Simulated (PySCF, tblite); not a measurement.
# C3H12AsBO: geometry, infrared bands and NMR shifts

Aim: predict the infrared bands and NMR shifts of C3H12AsBO (`CO[C@@H](C)[BH2-][AsH3+]`).

Computed with tblite 0.8.0 and PySCF 2.14.0, with density-fitted response routines of our own, on a single molecule in the gas phase. Atoms count from 0, in the outputs and in this text.

### Step 1. Starting geometry

18 atoms, charge 0, multiplicity 1; geometry from: force field or distance geometry start.

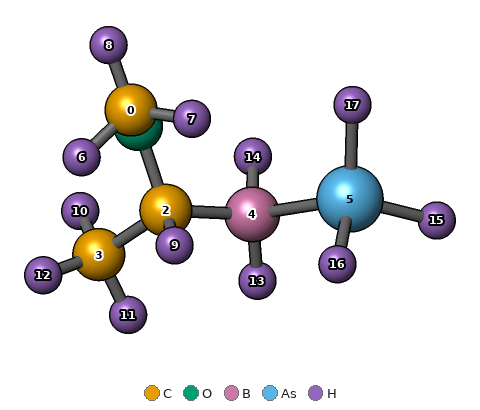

The starting geometry (carbon amber, oxygen teal, boron pink, arsenic blue, hydrogen purple), atoms numbered.

### Step 2. Geometry optimisation with GFN2-xTB

What the job is given:

```
{"job": {"kind": "relax", "xc": "GFN2-xTB", "basis": "xTB"}, "charge": 0, "multiplicity": 1}
C     -1.239900     1.781700     0.287800
O     -1.035600     0.759000    -0.649900
C     -0.484600    -0.369400    -0.019700
C     -1.427400    -1.532700    -0.260600
B      0.909500    -0.786700    -0.640000
As     2.340800     0.356400     0.247100
H     -1.970200     1.344000     1.030300
H     -0.311500     2.107400     0.809900
H     -1.683000     2.652500    -0.195000
H     -0.355500    -0.219100     1.057300
H     -1.728900    -1.518000    -1.318900
H     -0.873900    -2.460000     0.015400
H     -2.301700    -1.480800     0.453500
H      1.107400    -1.954800    -0.473100
H      0.888800    -0.551500    -1.814100
H      3.758300    -0.203800    -0.111200
H      2.166500     0.241300     1.799100
H      2.232100     1.840600    -0.229600
```

Command:

```console
$ OMP_NUM_THREADS=1 python probes_run.py task.json out
```

This one command runs all jobs of the session in turn.

The log of the run:

```text
step      E/eV     max force
  0    -547.80192    1.770
  1    -548.04582    1.278
  2    -548.29632    1.057
  3    -548.46213    1.055
  4    -548.62772    0.771
  5    -548.68083    0.458
  6    -548.71582    0.404
  7    -548.74857    0.552
  8    -548.79125    0.560
  9    -548.82339    0.479
 10    -548.84314    0.292
 11    -548.85783    0.292
 12    -548.87256    0.279
 13    -548.88251    0.198
 14    -548.88745    0.187
 15    -548.89126    0.189
 16    -548.89651    0.196
 17    -548.90322    0.217
 18    -548.91008    0.177
 19    -548.91579    0.180
 20    -548.92077    0.163
 21    -548.92671    0.203
 22    -548.93406    0.197
 23    -548.94122    0.219
 24    -548.94814    0.251
 25    -548.95629    0.239
 26    -548.96530    0.265
 27    -548.97560    0.301
 28    -548.98685    0.289
 29    -548.99691    0.198
 30    -549.00486    0.214
 31    -549.01149    0.212
 32    -549.01798    0.200
 33    -549.02508    0.198
 34    -549.03240    0.274
 35    -549.03964    0.353
 36    -549.04945    0.325
 37    -549.06501    0.331
 38    -549.07220    0.272
 39    -549.08123    0.275
 40    -549.08798    0.288
 41    -549.09639    0.235
 42    -549.10621    0.321
 43    -549.11541    0.300
 44    -549.12678    0.273
 45    -549.13541    0.190
 46    -549.14384    0.207
 47    -549.15069    0.217
 48    -549.15709    0.227
 49    -549.16153    0.169
 50    -549.16526    0.127
 51    -549.16904    0.188
 52    -549.17346    0.214
 53    -549.17772    0.179
 54    -549.18147    0.137
 55    -549.18474    0.144
 56    -549.18796    0.175
 57    -549.19151    0.174
 58    -549.19657    0.184
 59    -549.20258    0.173
 60    -549.20927    0.206
 61    -549.21519    0.231
 62    -549.22064    0.228
 63    -549.22717    0.227
 64    -549.23800    0.265
 65    -549.24489    0.284
 66    -549.25224    0.206
 67    -549.25816    0.168
 68    -549.26217    0.124
 69    -549.26424    0.150
 70    -549.26668    0.131
 71    -549.26987    0.124
 72    -549.27518    0.168
 73    -549.27988    0.176
 74    -549.28441    0.172
 75    -549.28823    0.151
 76    -549.29197    0.131
 77    -549.29561    0.136
 78    -549.29903    0.160
 79    -549.30175    0.163
 80    -549.30516    0.132
 81    -549.30880    0.129
 82    -549.31145    0.114
 83    -549.31472    0.128
 84    -549.31735    0.124
 85    -549.31988    0.099
 86    -549.32233    0.115
 87    -549.32459    0.149
 88    -549.32590    0.209
 89    -549.32857    0.145
 90    -549.33031    0.092
 91    -549.33187    0.081
 92    -549.33248    0.078
 93    -549.33341    0.090
 94    -549.33465    0.090
 95    -549.33651    0.115
 96    -549.33876    0.135
 97    -549.34117    0.146
 98    -549.34363    0.106
 99    -549.34614    0.123
100    -549.34817    0.151
101    -549.35030    0.156
102    -549.35222    0.120
103    -549.35448    0.106
104    -549.35605    0.132
105    -549.35853    0.108
106    -549.35988    0.077
107    -549.36074    0.048
108    -549.36132    0.055
109    -549.36182    0.058
110    -549.36240    0.050
111    -549.36297    0.054
112    -549.36335    0.037
113    -549.36353    0.046
114    -549.36369    0.028
115    -549.36380    0.026
116    -549.36396    0.023
117    -549.36407    0.027
118    -549.36423    0.038
119    -549.36443    0.045
120    -549.36480    0.048
121    -549.36535    0.061
122    -549.36600    0.063
123    -549.36654    0.059
124    -549.36695    0.053
125    -549.36741    0.063
126    -549.36807    0.060
127    -549.36881    0.050
128    -549.36933    0.037
129    -549.36961    0.034
130    -549.36980    0.032
131    -549.36998    0.034
132    -549.37021    0.032
133    -549.37053    0.033
134    -549.37080    0.044
135    -549.37122    0.044
136    -549.37180    0.057
137    -549.37266    0.074
138    -549.37401    0.121
139    -549.37512    0.137
140    -549.37687    0.171
141    -549.37990    0.195
142    -549.38257    0.117
143    -549.38488    0.113
144    -549.38710    0.102
145    -549.38633    0.221
146    -549.39093    0.115
147    -549.39358    0.084
148    -549.39983    0.122
149    -549.40127    0.105
150    -549.40276    0.070
151    -549.40412    0.057
152    -549.40457    0.058
153    -549.40507    0.049
154    -549.40559    0.044
155    -549.40589    0.040
156    -549.40620    0.032
157    -549.40650    0.037
158    -549.40665    0.042
159    -549.40701    0.043
160    -549.40730    0.037
161    -549.40751    0.034
162    -549.40769    0.037
163    -549.40788    0.035
164    -549.40806    0.033
165    -549.40821    0.033
166    -549.40838    0.033
167    -549.40860    0.036
168    -549.40886    0.039
169    -549.40911    0.035
170    -549.40932    0.031
171    -549.40950    0.027
172    -549.40964    0.026
173    -549.40975    0.020
174    -549.40984    0.021
175    -549.40993    0.021
176    -549.41002    0.023
177    -549.41011    0.025
178    -549.41018    0.023
179    -549.41025    0.019
180    -549.41033    0.021
181    -549.41041    0.020
182    -549.41049    0.020
183    -549.41056    0.020
184    -549.41062    0.020
185    -549.41067    0.017
186    -549.41070    0.011
187    -549.41072    0.011
188    -549.41073    0.012
189    -549.41075    0.014
190    -549.41078    0.013
191    -549.41081    0.018
192    -549.41085    0.021
193    -549.41090    0.017
194    -549.41094    0.012
195    -549.41098    0.013
196    -549.41102    0.014
197    -549.41106    0.014
198    -549.41111    0.014
199    -549.41116    0.015
200    -549.41121    0.014
201    -549.41124    0.013
202    -549.41127    0.009
```

Along the way: (not every step is listed)

```tsv
step	energy from step 0 (eV)	largest force (eV/Å)
0	0.0000	1.7697
1	-0.2439	1.2780
2	-0.4944	1.0574
3	-0.6602	1.0549
4	-0.8258	0.7706
5	-0.8789	0.4584
6	-0.9139	0.4037
7	-0.9466	0.5524
8	-0.9893	0.5599
26	-1.1634	0.2649
44	-1.3249	0.2734
62	-1.4187	0.2282
80	-1.5032	0.1324
98	-1.5417	0.1055
116	-1.5620	0.0231
134	-1.5689	0.0440
152	-1.6027	0.0583
170	-1.6074	0.0313
188	-1.6088	0.0120
197	-1.6091	0.0139
198	-1.6092	0.0142
199	-1.6092	0.0150
200	-1.6093	0.0136
201	-1.6093	0.0128
202	-1.6093	0.0091
```

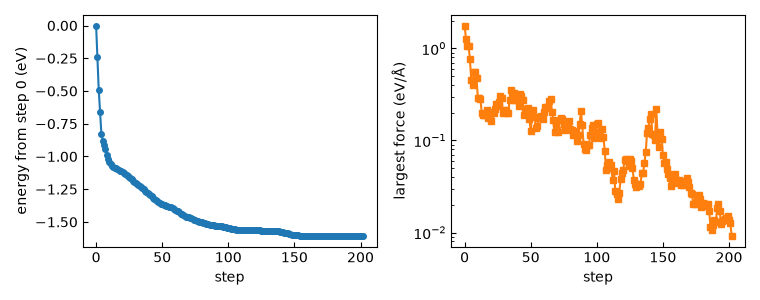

Energy and force, step by step.

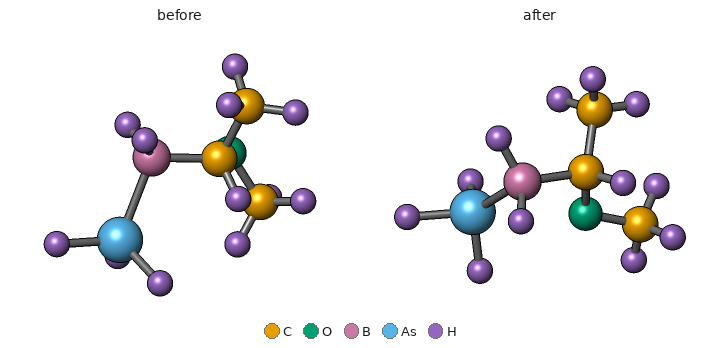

Before and after, at one scale.

Distances of close pairs at the start and the end, largest changes first:

```tsv
bond	before (Å)	after (Å)	change (Å)
As5–H16	1.566	1.476	-0.090
As5–H17	1.563	1.480	-0.082
B4–As5	2.035	2.103	+0.068
As5–H15	1.566	1.499	-0.067
C2–B4	1.582	1.637	+0.055
C3–H12	1.130	1.090	-0.040
O1–C2	1.405	1.445	+0.040
C0–H6	1.130	1.095	-0.035
```

The end geometry stands in the next job.

### Step 3. Infrared spectrum with GFN2-xTB

What the job is given:

```
{"job": {"kind": "ir", "xc": "GFN2-xTB", "basis": "xTB"}, "charge": 0, "multiplicity": 1}
C     -1.286439     1.463784     1.069920
O     -0.190970     0.743898     0.560394
C     -0.399640    -0.675588     0.389246
C     -1.330241    -0.946616    -0.794189
B      1.105849    -1.282288     0.174685
As     2.061842     0.396319    -0.657611
H     -2.120957     1.502812     0.361813
H     -1.636247     1.020971     2.009932
H     -0.938089     2.478871     1.258931
H     -0.882923    -1.056385     1.300668
H     -0.894183    -0.520206    -1.699826
H     -1.434190    -2.019663    -0.927027
H     -2.322866    -0.521755    -0.647820
H      1.710688    -1.481525     1.179904
H      1.208899    -2.147760    -0.631976
H      3.423083     0.292730    -1.276530
H      2.404424     1.602342     0.121005
H      1.513200     1.156374    -1.803176
```

The log of the run:

```text
mode    cm-1     km/mol
  1      69.2      3.27
  2     102.5      2.75
  3     141.2     15.76
  4     189.8      1.50
  5     203.3      0.69
  6     238.2      0.66
  7     246.4      1.84
  8     263.9      0.87
  9     319.9      3.14
 10     348.2      6.01
 11     395.4     13.84
 12     443.9      7.42
 13     551.0     13.03
 14     713.3      2.89
 15     789.8      0.30
 16     872.6     63.32
 17     890.8    137.81
 18     893.7    427.95
 19     978.3      4.76
 20    1005.0     87.17
 21    1014.4     92.14
 22    1041.0      4.66
 23    1053.4     43.25
 24    1083.0     60.68
 25    1109.6      7.21
 26    1131.2      2.71
 27    1156.2      2.80
 28    1187.2     46.10
 29    1268.4      9.67
 30    1318.8      9.35
 31    1390.7      5.85
 32    1403.5      1.02
 33    1470.6      3.97
 34    1482.8      0.86
 35    1492.5      3.84
 36    1501.4      1.08
 37    1939.5    561.43
 38    2051.9    475.58
 39    2086.6    386.90
 40    2443.8    147.02
 41    2465.5    131.81
 42    2867.4     80.34
 43    2914.0     46.18
 44    2933.4     43.42
 45    2975.4     62.64
 46    3002.1     55.48
 47    3008.7     26.49
 48    3049.4     26.89
```

The strongest bands and the atoms that carry them (share of the mass-weighted mode):

```tsv
cm⁻¹	km/mol	atoms
891	137.8	C2 21 %, H11 17 %, O1 14 %
894	427.9	H16 21 %, H17 21 %, H15 17 %, H13 16 %
1014	92.1	H15 40 %, H16 35 %, H17 17 %
1940	561.4	H15 99 %
2052	475.6	H17 98 %
2087	386.9	H16 98 %
2444	147.0	H13 89 %
2466	131.8	H14 90 %
```

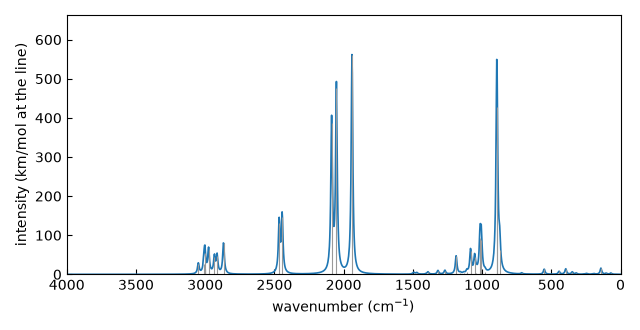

The infrared spectrum from these modes, unscaled. Lines are broadened to a width of 14 cm⁻¹ (Lorentzian).

### Step 4. NMR shieldings: PBE0/pcSseg-1

Settings changed since step 3:

```diff
@@ -1,2 +1,2 @@
-{"job": {"kind": "ir", "xc": "GFN2-xTB", "basis": "xTB"}, "charge": 0, "multiplicity": 1}
+{"job": {"kind": "nmr", "xc": "PBE0", "basis": "pcSseg-1"}, "charge": 0, "multiplicity": 1}
 C     -1.286439     1.463784     1.069920
```

Level: GIAO PBE0/pcSseg-1 NMR shielding, non-relativistic, gas phase.

The log of the run:

```text
coarse grid: 62896 points
cycle   1  E = -2456.5324056843  dE = -3.631e-01  |g| = 9.340e-01  |ddm| = 3.598e+00
cycle   2  E = -2456.4641595483  dE =  6.825e-02  |g| = 1.023e+00  |ddm| = 1.516e+00
cycle   3  E = -2456.6301554779  dE = -1.660e-01  |g| = 2.197e-01  |ddm| = 1.045e+00
cycle   4  E = -2456.6379748910  dE = -7.819e-03  |g| = 6.586e-02  |ddm| = 1.896e-01
cycle   5  E = -2456.6386561126  dE = -6.812e-04  |g| = 9.211e-03  |ddm| = 5.572e-02
cycle   6  E = -2456.6386711580  dE = -1.505e-05  |g| = 3.795e-03  |ddm| = 1.029e-02
cycle   7  E = -2456.6386745193  dE = -3.361e-06  |g| = 5.116e-04  |ddm| = 3.342e-03
final grid: 133584 points
cycle   8  E = -2456.6386428892  dE = -6.792e-08  |g| = 5.581e-04  |ddm| = 2.225e-03
cycle   9  E = -2456.6386428510  dE =  3.823e-08  |g| = 7.058e-04  |ddm| = 1.117e-03
cycle  10  E = -2456.6386429587  dE = -1.077e-07  |g| = 3.536e-05  |ddm| = 6.007e-04
cycle  11  E = -2456.6386429589  dE = -2.492e-10  |g| = 1.437e-05  |ddm| = 4.788e-05
converged SCF energy = -2456.6386429589

GIAO shielding tensors (ppm)
atom      isotropic    diamagn.    paramagn.     s11        s22        s33       span
  0 C      128.445     243.679    -115.233     89.783    110.435    185.118     95.336
  1 O      273.189     402.399    -129.210    223.024    261.701    334.843    111.818
  2 C      112.352     246.320    -133.968     82.929     85.728    168.398     85.469
  3 C      165.708     248.335     -82.627    151.300    162.316    183.508     32.208
  4 B      122.913     186.260     -63.347     98.687    129.271    140.782     42.095
  5 As    1730.724    2876.466   -1145.742   1673.661   1699.941   1818.570    144.909
  6 H       28.013      30.396      -2.384     23.456     26.024     34.558     11.102
  7 H       28.724      29.658      -0.934     24.643     25.849     35.680     11.037
  8 H       28.153      29.770      -1.618     23.665     25.851     34.943     11.278
  9 H       28.512      32.400      -3.889     25.422     28.006     32.107      6.685
 10 H       30.860      31.733      -0.874     26.525     31.306     34.749      8.224
 11 H       30.730      29.899       0.831     26.544     28.246     37.399     10.855
 12 H       29.917      30.888      -0.971     24.764     28.923     36.065     11.301
 13 H       28.904      29.078      -0.174     24.878     28.464     33.370      8.492
 14 H       29.655      29.286       0.369     25.259     29.456     34.251      8.991
 15 H       28.383      28.040       0.343     21.179     21.829     42.142     20.964
 16 H       28.118      30.112      -1.994     20.361     23.370     40.624     20.264
 17 H       28.074      30.208      -2.134     20.894     23.400     39.929     19.035
```

Wall time 32 s (1 thread of Arm Neoverse V1, shared host); peak memory 0.98 GiB.

The references, computed at this level on geometries of the same kind, shield at (ppm): ¹H TMS 31.72, ¹³C TMS 186.9, ¹⁷O H2O 336.1, ¹¹B BF3·OEt2 100.1, ⁷⁵As AsH3 1989. Their shielding less the atom's gives the shift. The references are single molecules in the gas phase, so shifts against H2O, NH3, PH3, H3PO4 or CFCl3 are not on the usual liquid scales and can be off by tens of ppm. Shifts against hydride references such as AlH4− lie on their own scale. Atoms listed in one row are averaged.

```tsv
atoms	environment	σ (ppm)	δ (ppm)
C2	sp3 CH bonded to B and O	112.4	74.6
C0	methyl carbon bonded to O	128.4	58.5
C3	methyl carbon	165.7	21.2
H15, H16, H17	hydrogen on an arsenic bonded to B	28.19	3.53
H6, H7, H8	hydrogen on a methyl carbon bonded to O	28.30	3.42
H9	hydrogen on an sp3 CH bonded to B and O	28.51	3.21
H13	hydrogen on a boron bonded to C, As	28.90	2.81
H14	hydrogen on a boron bonded to C, As	29.66	2.06
H10, H11, H12	hydrogen on a methyl carbon	30.50	1.21
O1	ether oxygen	273.2	62.9
B4	boron bonded to C, As, 2 H	122.9	-22.8
As5	arsenic bonded to B, 3 H	1731	258
```

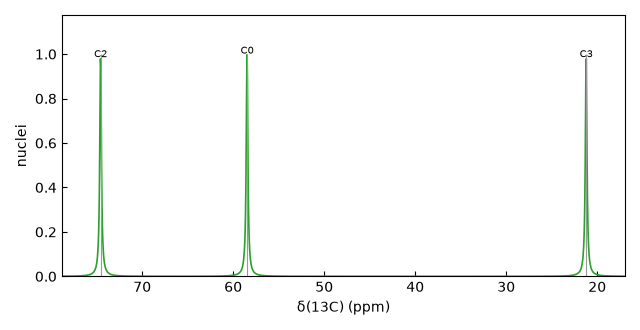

¹³C lines at the computed shifts, without couplings. Lines are broadened to a width of 0.21 ppm (Lorentzian).

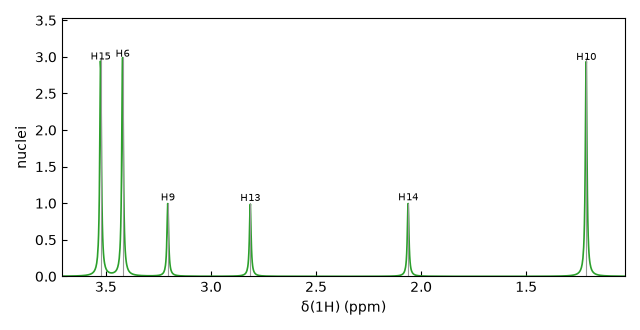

¹H lines at the computed shifts, without couplings. Lines are broadened to a width of 0.01 ppm (Lorentzian).

The run also stored atomic charges by several schemes (e):

```tsv
atoms	Mulliken	IAO	Hirshfeld	ESP fit
C0	0.00	-0.20	-0.04	-0.27
O1	-0.58	-0.42	-0.12	-0.29
C2	-0.16	-0.02	-0.02	0.36
C3	-0.21	-0.42	-0.13	-0.43
B4	0.03	-0.40	-0.07	-0.19
As5	0.02	0.60	0.34	0.37
```

Hirshfeld charges:

C0 -0.04; O1 -0.12; C2 -0.02; C3 -0.13; B4 -0.07; As5 0.34; H6 0.04; H7 0.04; H8 0.05; H9 0.03; H10 0.03; H11 0.04; H12 0.03; H13 -0.08; H14 -0.08; H15 -0.02; H16 0.00; H17 0.00

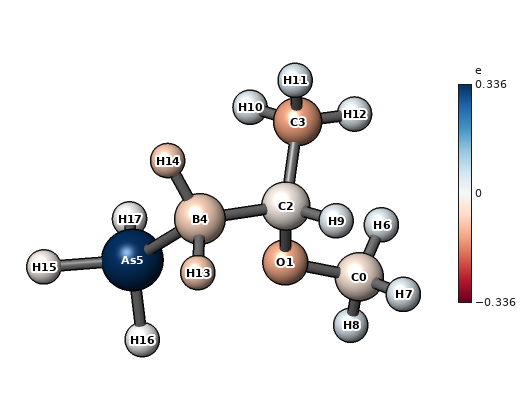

Hirshfeld charges, as colours on the atoms.

Mayer bond orders: C0–O1 0.93, O1–C2 0.81, C2–C3 1.04, C2–B4 0.88, B4–As5 0.64.

### Step 5. Summary of results

| quantity | value |
| --- | --- |
| strongest single infrared mode (GFN2-xTB) | 1940 cm⁻¹, 561 km/mol |
| zero-point energy (GFN2-xTB) | 87.9 kcal/mol |
| ¹³C shifts against TMS (PBE0/pcSseg-1) | 74.6, 58.5, 21.2 ppm |
| ¹H shifts against TMS (PBE0/pcSseg-1, means over atoms taken as alike) | 3.53, 3.42, 3.21, 2.81, 2.06, 1.21 ppm |
| ¹⁷O shifts against H2O (PBE0/pcSseg-1) | 62.9 ppm |
| ¹¹B shifts against BF3·OEt2 (PBE0/pcSseg-1) | -22.8 ppm |
| ⁷⁵As shifts against AsH3 (PBE0/pcSseg-1) | 258 ppm |

The optimisation took 202 steps and gained 1.609 eV; among the close pairs (by a distance rule), As5–H16 changed most, from 1.566 to 1.476 Å. All 48 modes are real, so the xTB geometry is a minimum. The strongest single mode, at 1940 cm⁻¹, moves mainly H15. GFN2-xTB is a fitted tight-binding method: band positions and strengths are rough. Its intensities can rank the bands wrongly. The most deshielded carbon is C2 (sp3 CH bonded to B and O), at 74.6 ppm: pulled downfield by the heteroatom. At PBE0/pcSseg-1: The widest tensor belongs to As5: span 145 ppm, with a paramagnetic part of -1146 ppm. Spin-orbit coupling is left out, which matters for shieldings and couplings at and beside the heavy atoms.
